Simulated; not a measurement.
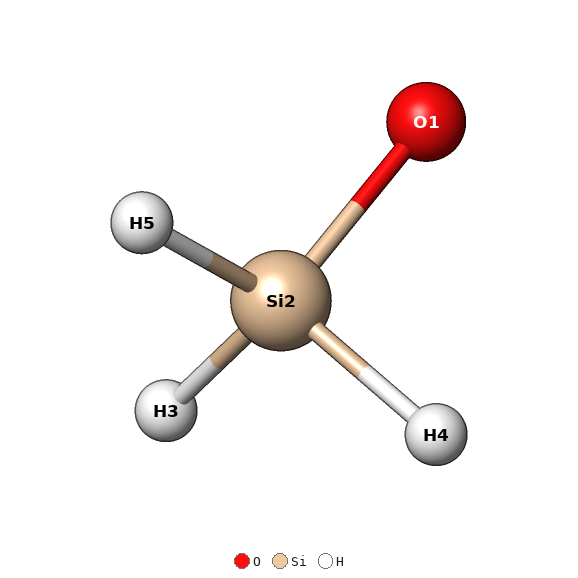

State: neutral, doublet. Sticks follow a distance rule. Harmonic vibrations computed with UKS PBE0-D4/def2-TZVP at a stationary point of the same level.

Q: How many imaginary frequencies does it have?

A: A minimum: no imaginary frequency, and the lowest mode lies at 521 cm⁻¹.

Q: List the wavenumbers.

A: 9 modes: 521, 543, 844, 885, 898, 985, 2178, 2227, 2230 cm⁻¹.

Timing: the PBE0-D4/def2-TZVP vibrational analysis behind this (5 atoms in its input) took 12 s on 2 threads of Intel Xeon Platinum 8488C. The host was shared with other jobs. The program was a development build.
